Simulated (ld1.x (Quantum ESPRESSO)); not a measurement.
# A TM potential for oxygen, from input to tests

Aim: build the potential from the settings below, then test how well it stands in for the atom: other configurations, scattering, ghost states and the plane-wave cutoff that it needs.

Method: ld1.x (Quantum ESPRESSO) 7.5, LDA (PW92), scalar-relativistic.

## (1) Settings

The settings as typed:

| Item | Value |
| --- | --- |
| element | oxygen (O, Z = 8) |
| type | norm-conserving Troullier–Martins (Kleinman–Bylander form) |
| frozen core | [He] |
| valence charge | 6 |
| reference configuration | 2s2 2p4 |
| partial waves | 2s (bound): rc 0.65 bohr; 2p (bound): rc 1.15 bohr; 3d channel at 0.2 Ry: rc 0.85 bohr |
| local potential | all-electron potential smoothed inside 0.90 bohr (lloc = -1) |
| core correction | a·sin(br)/r model core inside 0.50 bohr |

An earlier all-electron run gives the scale for the radii.

All-electron outer shells of the reference configuration (LDA (PW92), scalar-relativistic, ld1.x):

```csv
shell,level (eV),outermost node (bohr),outermost maximum (bohr)
1s,-510.87,–,0.13
2s,-23.75,0.28,0.88
2p,-9.20,–,0.82
```

## (2) Generating the potential

Contents of O.in:

```
 &input
   title='O', zed=8., rel=1, dft='PW', iswitch=3,
   config='[He] 2s2 2p4 3d-2',
   nld=3, rlderiv=1.25, eminld=-4.0, emaxld=5.0, deld=0.02
 /
 &inputp
   pseudotype=2, tm=.true., lloc=-1, rcloc=0.90,
   nlcc=.true., rcore=0.50,
   file_pseudopw='O.UPF', file_wfcaegen='ae.wfc', file_wfcncgen='nc.wfc', file_beta='beta', file_chi='chi'
 /
3
2S  1  0   2.00   0.00  0.65  0.65  0.0
2P  2  1   4.00   0.00  1.15  1.15  0.0
3D  3  2  -2.00   0.20  0.85  0.85  0.0
 &test
   configts(1)='2s2 2p4'
 /
```

Run with:

```console
ld1.x < O.in > O.out
```

What the program wrote to O.out (without the banner and most projector matrices):

```text
     Program LD1 v.7.5
     --------------------------- All-electron run ----------------------------

     O
     scalar relativistic calculation

     atomic number is  8.00
     dft =PW   lsd =0 sic =0 latt =0  beta=0.20 tr2=1.0E-14
     Exchange-correlation= PW
                           (   1   4   0   0   0   0   0)
     mesh =1095 r(mesh) =  99.04343 a.u. xmin = -7.00 dx = 0.01250
     1 Ry =  13.60569312 eV, c = 137.03599908

     n l     nl                  e(Ry)          e(Ha)          e(eV)
     1 0     1S 1( 2.00)       -37.5480       -18.7740      -510.8670
     2 0     2S 1( 2.00)        -1.7458        -0.8729       -23.7535
     2 1     2P 1( 4.00)        -0.6760        -0.3380        -9.1976

     final scf error:  1.3E-15 reached in  28 iterations

     Etot =    -149.052510 Ry,     -74.526255 Ha,   -2027.962713 eV

     Ekin =     148.546932 Ry,      74.273466 Ha,    2021.083973 eV
     Encl =    -354.760019 Ry,    -177.380009 Ha,   -4826.755947 eV
     Eh   =      72.705171 Ry,      36.352585 Ha,     989.204239 eV
     Exc  =     -15.544594 Ry,      -7.772297 Ha,    -211.494978 eV

     normalization and overlap integrals

     s(1S/1S) =  1.000000  <r> =   0.2007  <r2> =    0.0544  r(max) =   0.1298
     s(2S/2S) =  1.000000  <r> =   1.1472  <r2> =    1.6041  r(max) =   0.8786
     s(2P/2P) =  1.000000  <r> =   1.2642  <r2> =    2.1308  r(max) =   0.8151

     ------------------------ End of All-electron run ------------------------

     --------------------- Generating NC pseudopotential ---------------------

      Generating local potential from pseudized AE potential:
      Matching radius rcloc =   0.9000

      Local pseudo, rcloc= 0.901 Estimated cut-off energy=    29.91 Ry

      Computing core charge for nlcc:

       r > 0.50 : true rho core
       r < 0.50 : rho core = a sin(br)/r    a=   2.38  b=   5.42

      Integrated core pseudo-charge :   0.28

      Wfc   2S  rcut= 0.651  Using Troullier-Martins method

      Wfc   2P  rcut= 1.157  Using Troullier-Martins method

      Wfc   3D  rcut= 0.857  Using Troullier-Martins method

     ------------------- End of pseudopotential generation -------------------

     [... the all-electron block is printed once more ...]


     Computing logarithmic derivative in   1.25461
     Computing logarithmic derivative in   1.25461
     Computing the partial wave expansion
     R is outside the sphere for l=    0 j= 0.00
     R is outside the sphere for l=    1 j= 0.00
     R is outside the sphere for l=    2 j= 0.00

     ---------------------- Testing the pseudopotential ----------------------

     O
     scalar relativistic calculation

     atomic number is  8.00   valence charge is  6.00
     dft =PW   lsd =0 sic =0 latt =0  beta=0.20 tr2=1.0E-14
     mesh =1095 r(mesh) =  99.04343 xmin = -7.00 dx = 0.01250

     n l     nl             e AE (Ry)        e PS (Ry)    De AE-PS (Ry)
     1 0     2S   1( 2.00)       -1.74585       -1.74586        0.00001
     2 1     2P   1( 4.00)       -0.67601       -0.67602        0.00001

     eps = 5.5E-15  iter =  4

     Etot =    -149.052510 Ry,     -74.526255 Ha,   -2027.962713 eV
     Etotps =   -31.887195 Ry,     -15.943597 Ha,    -433.847390 eV

     Ekin =      22.157729 Ry,      11.078864 Ha,     301.471261 eV
     Encl =     -73.337680 Ry,     -36.668840 Ha,    -997.809965 eV
     Ehrt =      27.199595 Ry,      13.599797 Ha,     370.069340 eV
     Ecxc =      -6.901349 Ry,      -3.450674 Ha,     -93.897636 eV
     (Ecc =      -0.338833 Ry,      -0.169417 Ha,      -4.610062 eV)
     Epseu=      -1.005490 Ry,      -0.502745 Ha,     -13.680390 eV

     ---------------------- End of pseudopotential test ----------------------
```

Wall time 0.98 s (1 thread of Neoverse-V1, shared host). (Generation and the later configuration tests together.)

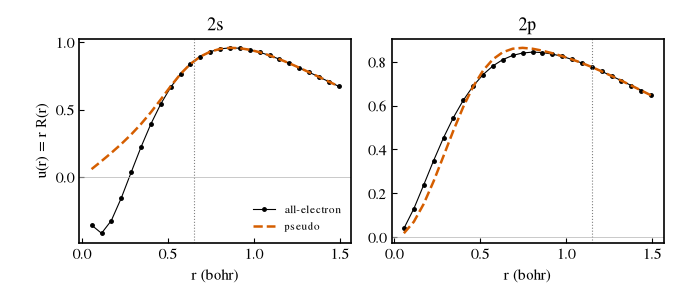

Bound waves of the atom and their pseudo partners (2s, 2p), with the matching radii dotted. The curves join 26 sampled radii.

## (3) Testing the new file in other configurations

Contents of O.test.in:

```
 &input
   title='O', zed=8., rel=1, dft='PW', iswitch=2,
   config='[He] 2s2 2p4 3d-2'
 /
 &test
   file_pseudo='O.UPF', nconf=10,
   configts(1)='2s2 2p4',
   configts(2)='2s2 2p3',
   configts(3)='2s2 2p2',
   configts(4)='2s2 2p1',
   configts(5)='2s1 2p5',
   configts(6)='2s0 2p6',
   configts(7)='2s1 2p4',
   configts(8)='2s2 2p0',
   configts(9)='2s2 2p4', lsdts(9)=1,
   configts(10)='2s2 2p3', lsdts(10)=1
 /
```

Run with:

```console
ld1.x < O.test.in > O.test.out
```

O.test.out, the pseudopotential blocks:

```text
     ---------------------- Testing the pseudopotential ----------------------

     O
     scalar relativistic calculation

     atomic number is  8.00   valence charge is  6.00
     dft =PW   lsd =0 sic =0 latt =0  beta=0.20 tr2=1.0E-14
     mesh =1095 r(mesh) =  99.04343 xmin = -7.00 dx = 0.01250

     n l     nl             e AE (Ry)        e PS (Ry)    De AE-PS (Ry)
     1 0     2S   1( 2.00)       -1.74585       -1.74586        0.00001
     2 1     2P   1( 4.00)       -0.67601       -0.67602        0.00001

     eps = 2.7E-17  iter =  6

     Etot =    -149.052510 Ry,     -74.526255 Ha,   -2027.962713 eV
     Etotps =   -31.887196 Ry,     -15.943598 Ha,    -433.847397 eV

     Ekin =      22.157728 Ry,      11.078864 Ha,     301.471248 eV
     Encl =     -73.337679 Ry,     -36.668840 Ha,    -997.809958 eV
     Ehrt =      27.199595 Ry,      13.599797 Ha,     370.069337 eV
     Ecxc =      -6.901349 Ry,      -3.450674 Ha,     -93.897635 eV
     (Ecc =      -0.338833 Ry,      -0.169417 Ha,      -4.610062 eV)
     Epseu=      -1.005490 Ry,      -0.502745 Ha,     -13.680389 eV

     ---------------------- End of pseudopotential test ----------------------

     ---------------------- Testing the pseudopotential ----------------------

     O
     scalar relativistic calculation

     atomic number is  8.00   valence charge is  6.00
     dft =PW   lsd =0 sic =0 latt =0  beta=0.20 tr2=1.0E-14
     mesh =1095 r(mesh) =  99.04343 xmin = -7.00 dx = 0.01250

     n l     nl             e AE (Ry)        e PS (Ry)    De AE-PS (Ry)
     1 0     2S   1( 2.00)       -2.89585       -2.89640        0.00055
     2 1     2P   1( 3.00)       -1.80734       -1.80617       -0.00117

     eps = 2.6E-15  iter =  7

     Etot =    -147.833561 Ry,     -73.916780 Ha,   -2011.378058 eV
     Etotps =   -30.668542 Ry,     -15.334271 Ha,    -417.266769 eV
     dEtot_ae =       1.218950 Ry
     dEtot_ps =       1.218654 Ry,   Delta E=       0.000296 Ry

     Ekin =      20.163377 Ry,      10.081689 Ha,     274.336722 eV
     Encl =     -65.104504 Ry,     -32.552252 Ha,    -885.791897 eV
     Ehrt =      20.690767 Ry,      10.345384 Ha,     281.512233 eV
     Ecxc =      -5.995905 Ry,      -2.997952 Ha,     -81.578437 eV
     (Ecc =      -0.338833 Ry,      -0.169417 Ha,      -4.610062 eV)
     Epseu=      -0.422278 Ry,      -0.211139 Ha,      -5.745389 eV

     ---------------------- End of pseudopotential test ----------------------

     ---------------------- Testing the pseudopotential ----------------------

     O
     scalar relativistic calculation

     atomic number is  8.00   valence charge is  6.00
     dft =PW   lsd =0 sic =0 latt =0  beta=0.20 tr2=1.0E-14
     mesh =1095 r(mesh) =  99.04343 xmin = -7.00 dx = 0.01250

     n l     nl             e AE (Ry)        e PS (Ry)    De AE-PS (Ry)
     1 0     2S   1( 2.00)       -4.26460       -4.26351       -0.00109
     2 1     2P   1( 2.00)       -3.18663       -3.17901       -0.00762  !

     eps = 2.1E-17  iter =  7

     Etot =    -145.355710 Ry,     -72.677855 Ha,   -1977.665183 eV
     Etotps =   -28.194311 Ry,     -14.097156 Ha,    -383.603149 eV
     dEtot_ae =       3.696800 Ry
     dEtot_ps =       3.692884 Ry,   Delta E=       0.003916 Ry

     Ekin =      16.670272 Ry,       8.335136 Ha,     226.810606 eV
     Encl =     -54.738797 Ry,     -27.369399 Ha,    -744.759279 eV
     Ehrt =      14.212117 Ry,       7.106058 Ha,     193.365702 eV
     Ecxc =      -4.891150 Ry,      -2.445575 Ha,     -66.547480 eV
     (Ecc =      -0.338833 Ry,      -0.169417 Ha,      -4.610062 eV)
     Epseu=       0.553247 Ry,       0.276623 Ha,       7.527302 eV

     ---------------------- End of pseudopotential test ----------------------

     ---------------------- Testing the pseudopotential ----------------------

     O
     scalar relativistic calculation

     atomic number is  8.00   valence charge is  6.00
     dft =PW   lsd =0 sic =0 latt =0  beta=0.20 tr2=1.0E-14
     mesh =1095 r(mesh) =  99.04343 xmin = -7.00 dx = 0.01250

     n l     nl             e AE (Ry)        e PS (Ry)    De AE-PS (Ry)
     1 0     2S   1( 2.00)       -5.81439       -5.80525       -0.00914  !
     2 1     2P   1( 1.00)       -4.78075       -4.75426       -0.02649  !

     eps = 1.2E-16  iter =  7

     Etot =    -141.388937 Ry,     -70.694469 Ha,   -1923.694490 eV
     Etotps =   -24.243049 Ry,     -12.121524 Ha,    -329.843485 eV
     dEtot_ae =       7.663573 Ry
     dEtot_ps =       7.644147 Ry,   Delta E=       0.019426 Ry

     Ekin =      11.577437 Ry,       5.788719 Ha,     157.519056 eV
     Encl =     -42.536196 Ry,     -21.268098 Ha,    -578.734428 eV
     Ehrt =       8.421100 Ry,       4.210550 Ha,     114.574896 eV
     Ecxc =      -3.661424 Ry,      -1.830712 Ha,     -49.816209 eV
     (Ecc =      -0.338833 Ry,      -0.169417 Ha,      -4.610062 eV)
     Epseu=       1.956034 Ry,       0.978017 Ha,      26.613199 eV

     ---------------------- End of pseudopotential test ----------------------

     ---------------------- Testing the pseudopotential ----------------------

     O
     scalar relativistic calculation

     atomic number is  8.00   valence charge is  6.00
     dft =PW   lsd =0 sic =0 latt =0  beta=0.20 tr2=1.0E-14
     mesh =1095 r(mesh) =  99.04343 xmin = -7.00 dx = 0.01250

     n l     nl             e AE (Ry)        e PS (Ry)    De AE-PS (Ry)
     1 0     2S   1( 1.00)       -1.77955       -1.77795       -0.00160
     2 1     2P   1( 5.00)       -0.70534       -0.70596        0.00061

     eps = 2.0E-15  iter =  7

     Etot =    -147.980489 Ry,     -73.990245 Ha,   -2013.377122 eV
     Etotps =   -30.816268 Ry,     -15.408134 Ha,    -419.276685 eV
     dEtot_ae =       1.072021 Ry
     dEtot_ps =       1.070928 Ry,   Delta E=       0.001094 Ry

     Ekin =      25.394896 Ry,      12.697448 Ha,     345.515160 eV
     Encl =     -73.317832 Ry,     -36.658916 Ha,    -997.539922 eV
     Ehrt =      27.000238 Ry,      13.500119 Ha,     367.356952 eV
     Ecxc =      -6.866132 Ry,      -3.433066 Ha,     -93.418486 eV
     (Ecc =      -0.338833 Ry,      -0.169417 Ha,      -4.610062 eV)
     Epseu=      -3.027438 Ry,      -1.513719 Ha,     -41.190389 eV

     ---------------------- End of pseudopotential test ----------------------

     ---------------------- Testing the pseudopotential ----------------------

     O
     scalar relativistic calculation

     atomic number is  8.00   valence charge is  6.00
     dft =PW   lsd =0 sic =0 latt =0  beta=0.20 tr2=1.0E-14
     mesh =1095 r(mesh) =  99.04343 xmin = -7.00 dx = 0.01250

     n l     nl             e AE (Ry)        e PS (Ry)    De AE-PS (Ry)
     1 0     2S   1( 0.00)       -1.81156       -1.80784       -0.00372
     2 1     2P   1( 6.00)       -0.73300       -0.73378        0.00078

     eps = 6.5E-16  iter =  7

     Etot =    -146.904108 Ry,     -73.452054 Ha,   -1998.732216 eV
     Etotps =   -29.743235 Ry,     -14.871618 Ha,    -404.677330 eV
     dEtot_ae =       2.148402 Ry
     dEtot_ps =       2.143960 Ry,   Delta E=       0.004442 Ry

     Ekin =      28.646059 Ry,      14.323030 Ha,     389.749494 eV
     Encl =     -73.316700 Ry,     -36.658350 Ha,    -997.524525 eV
     Ehrt =      26.817695 Ry,      13.408847 Ha,     364.873327 eV
     Ecxc =      -6.836598 Ry,      -3.418299 Ha,     -93.016655 eV
     (Ecc =      -0.338833 Ry,      -0.169417 Ha,      -4.610062 eV)
     Epseu=      -5.053691 Ry,      -2.526846 Ha,     -68.758971 eV

     ---------------------- End of pseudopotential test ----------------------

     ---------------------- Testing the pseudopotential ----------------------

     O
     scalar relativistic calculation

     atomic number is  8.00   valence charge is  6.00
     dft =PW   lsd =0 sic =0 latt =0  beta=0.20 tr2=1.0E-14
     mesh =1095 r(mesh) =  99.04343 xmin = -7.00 dx = 0.01250

     n l     nl             e AE (Ry)        e PS (Ry)    De AE-PS (Ry)
     1 0     2S   1( 1.00)       -2.90617       -2.90612       -0.00005
     2 1     2P   1( 4.00)       -1.81336       -1.81454        0.00118

     eps = 1.3E-15  iter =  7

     Etot =    -146.742899 Ry,     -73.371449 Ha,   -1996.538851 eV
     Etotps =   -29.577638 Ry,     -14.788819 Ha,    -402.424266 eV
     dEtot_ae =       2.309611 Ry
     dEtot_ps =       2.309557 Ry,   Delta E=       0.000054 Ry

     Ekin =      23.806192 Ry,      11.903096 Ha,     323.899742 eV
     Encl =     -65.340010 Ry,     -32.670005 Ha,    -888.996118 eV
     Ehrt =      20.638359 Ry,      10.319179 Ha,     280.799176 eV
     Ecxc =      -5.989833 Ry,      -2.994917 Ha,     -81.495832 eV
     (Ecc =      -0.338833 Ry,      -0.169417 Ha,      -4.610062 eV)
     Epseu=      -2.692346 Ry,      -1.346173 Ha,     -36.631235 eV

     ---------------------- End of pseudopotential test ----------------------

     ---------------------- Testing the pseudopotential ----------------------

     O
     scalar relativistic calculation

     atomic number is  8.00   valence charge is  6.00
     dft =PW   lsd =0 sic =0 latt =0  beta=0.20 tr2=1.0E-14
     mesh =1095 r(mesh) =  99.04343 xmin = -7.00 dx = 0.01250

     n l     nl             e AE (Ry)        e PS (Ry)    De AE-PS (Ry)
     1 0     2S   1( 2.00)       -7.51614       -7.48570       -0.03044  !
     2 1     2P   1( 0.00)       -6.56122       -6.49263       -0.06859  !

     eps = 7.2E-15  iter =  6

     Etot =    -135.732168 Ry,     -67.866084 Ha,   -1846.730222 eV
     Etotps =   -18.631176 Ry,      -9.315588 Ha,    -253.490068 eV
     dEtot_ae =      13.320342 Ry
     dEtot_ps =      13.256019 Ry,   Delta E=       0.064323 Ry

     Ekin =       4.839682 Ry,       2.419841 Ha,      65.847230 eV
     Encl =     -28.735580 Ry,     -14.367790 Ha,    -390.967480 eV
     Ehrt =       3.843094 Ry,       1.921547 Ha,      52.287961 eV
     Ecxc =      -2.383680 Ry,      -1.191840 Ha,     -32.431619 eV
     (Ecc =      -0.338833 Ry,      -0.169417 Ha,      -4.610062 eV)
     Epseu=       3.805307 Ry,       1.902654 Ha,      51.773841 eV

     ---------------------- End of pseudopotential test ----------------------

     ---------------------- Testing the pseudopotential ----------------------

     O
     scalar relativistic calculation

     atomic number is  8.00   valence charge is  6.00
     dft =PW   lsd =1 sic =0 latt =0  beta=0.20 tr2=1.0E-14
     mesh =1095 r(mesh) =  99.04343 xmin = -7.00 dx = 0.01250

     n l     nl             e AE (Ry)        e PS (Ry)    De AE-PS (Ry)
     1 0     2S   1( 1.00)       -1.83396       -1.83844        0.00448
     2 1     2P   1( 3.00)       -0.76115       -0.76446        0.00331
     1 0     2S   2( 1.00)       -1.60666       -1.59981       -0.00685  !
     2 1     2P   2( 1.00)       -0.54438       -0.53908       -0.00530  !

     eps = 9.3E-15  iter = 17

     Etot =    -149.160770 Ry,     -74.580385 Ha,   -2029.435664 eV
     Etotps =   -31.999805 Ry,     -15.999902 Ha,    -435.379523 eV
     dEtot_ae =      -0.108260 Ry
     dEtot_ps =      -0.112609 Ry,   Delta E=       0.004349 Ry

     Ekin =      22.352899 Ry,      11.176449 Ha,     304.126684 eV
     Encl =     -73.529133 Ry,     -36.764567 Ha,   -1000.414819 eV
     Ehrt =      27.293477 Ry,      13.646739 Ha,     371.346678 eV
     Ecxc =      -7.043718 Ry,      -3.521859 Ha,     -95.834671 eV
     (Ecc =      -0.338833 Ry,      -0.169417 Ha,      -4.610062 eV)
     Epseu=      -1.073330 Ry,      -0.536665 Ha,     -14.603395 eV

     ---------------------- End of pseudopotential test ----------------------

     ---------------------- Testing the pseudopotential ----------------------

     O
     scalar relativistic calculation

     atomic number is  8.00   valence charge is  6.00
     dft =PW   lsd =1 sic =0 latt =0  beta=0.20 tr2=1.0E-14
     mesh =1095 r(mesh) =  99.04343 xmin = -7.00 dx = 0.01250

     n l     nl             e AE (Ry)        e PS (Ry)    De AE-PS (Ry)
     1 0     2S   1( 1.00)       -3.02861       -3.03550        0.00690  !
     2 1     2P   1( 3.00)       -1.94261       -1.94593        0.00332
     1 0     2S   2( 1.00)       -2.61864       -2.60455       -0.01409  !
     2 1     2P   2( 0.00)       -1.52891       -1.51512       -0.01379  !

     eps = 1.5E-15  iter =  9

     Etot =    -148.139850 Ry,     -74.069925 Ha,   -2015.545345 eV
     Etotps =   -30.987689 Ry,     -15.493844 Ha,    -421.608982 eV
     dEtot_ae =       0.912660 Ry
     dEtot_ps =       0.899507 Ry,   Delta E=       0.013153 Ry

     Ekin =      20.686842 Ry,      10.343421 Ha,     281.458826 eV
     Encl =     -65.587917 Ry,     -32.793958 Ha,    -892.369069 eV
     Ehrt =      20.896563 Ry,      10.448281 Ha,     284.312223 eV
     Ecxc =      -6.378476 Ry,      -3.189238 Ha,     -86.783582 eV
     (Ecc =      -0.338833 Ry,      -0.169417 Ha,      -4.610062 eV)
     Epseu=      -0.604701 Ry,      -0.302351 Ha,      -8.227380 eV

     ---------------------- End of pseudopotential test ----------------------
```

Excitation and ionisation energies from 2s2 2p4, with the error of the potential. Spin-polarised rows fill open shells by Hund's rule and count from the unpolarised reference.

```csv
valence configuration,charge,ΔE all-electron (eV),error AE − PS (meV)
2s2 2p3,+1,16.585,+4.0
2s2 2p2,+2,50.298,+53
2s2 2p1,+3,104.268,+264
2s1 2p5,0,14.586,+15
2s0 2p6,0,29.230,+60
2s1 2p4,+1,31.424,+0.7
2s2 2p0,+4,181.232,+875
2s2 2p4 (spin-polarised),0,-1.473,+59
2s2 2p3 (spin-polarised),+1,12.417,+179
```

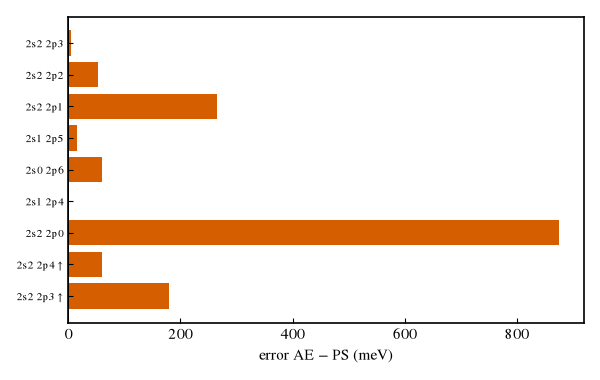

Error of the potential in each test configuration; ↑ marks spin-polarised tests.

## (4) Logarithmic derivatives

Taken from the files of the generation run. The phase is arctan(r·u′/u) with u = r·R, unwrapped, with energies in Ry. A pole is an energy at which the radial function vanishes at the test radius. The pseudo phase is shifted by a multiple of π to meet the all-electron one at the reference energy. Levels narrower than the energy grid can be missing from the poles. The last column is the largest difference on the grid between −1 and +1 Ry.

```tsv
channel	radius (bohr)	reference (Ry)	poles AE	poles PS	window around the reference with phases within 0.05 rad (Ry)	largest difference near zero (rad)
s	1.25	-1.75	2.19	2.15	the whole range	0.002
p	1.25	-0.68	2.33	2.37	the whole range	0.002
d	1.25	0.20	none	none	the whole range	0.000
```

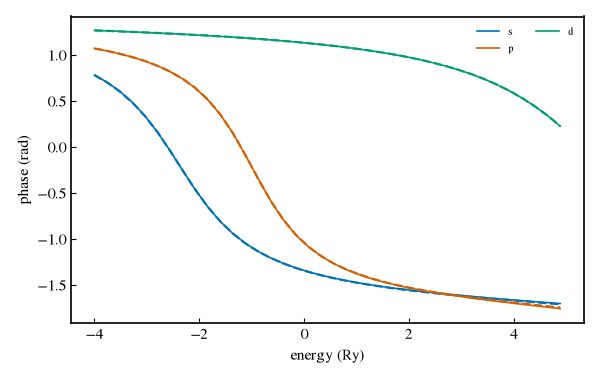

Phases by channel: all-electron solid, pseudo dashed.

## (5) Plane-wave convergence, by spherical Bessel functions

This step uses the generator's waves and projectors in a separate script. Basis: spherical Bessel functions vanishing at 20 bohr, q² up to the cutoff; potential fixed at the reference.

All-electron valence levels (Ry): 2s -1.7458, 2p -0.6760. The lowest levels of each channel (Ry) by cutoff; the last column sums, over occupied levels, occupation times the distance from the level at 400 Ry. A positive value at high cutoff is not a bound level.

```
cutoff (Ry)     s #1     p #1    d #1    f #1  Σ f·Δε (mRy)
          8  -1.5749  -0.0641  0.0797  0.1208        2789.5
         18  -1.5970  -0.2456  0.0797  0.1208        2019.2
         35  -1.6742  -0.4985  0.0797  0.1208         853.4
         55  -1.7277  -0.6306  0.0797  0.1208         218.0
         90  -1.7374  -0.6749  0.0797  0.1208          21.4
        140  -1.7412  -0.6758  0.0797  0.1208          10.0
        160  -1.7431  -0.6760  0.0797  0.1208           5.6
        230  -1.7452  -0.6760  0.0797  0.1208           1.2
        300  -1.7454  -0.6760  0.0797  0.1208           0.8
        400  -1.7458  -0.6760  0.0797  0.1208           0.0
```

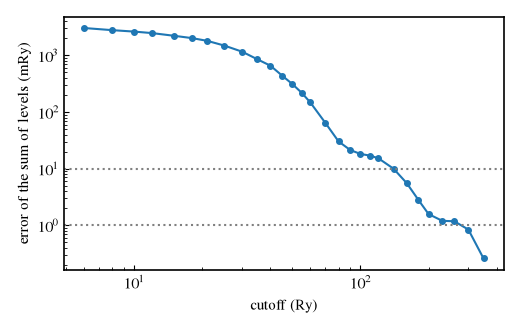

Occupation-weighted error of the valence levels against the cutoff; the dotted lines mark 10 and 1 mRy.

The sum stays within 10 mRy from 160 Ry and within 1 mRy from 300 Ry. The sum leaves out empty levels, which can need more. Ghost test: no level below the all-electron spectrum of its channel (s, p, d, f tested).

(Continued in part 2 of 2.)
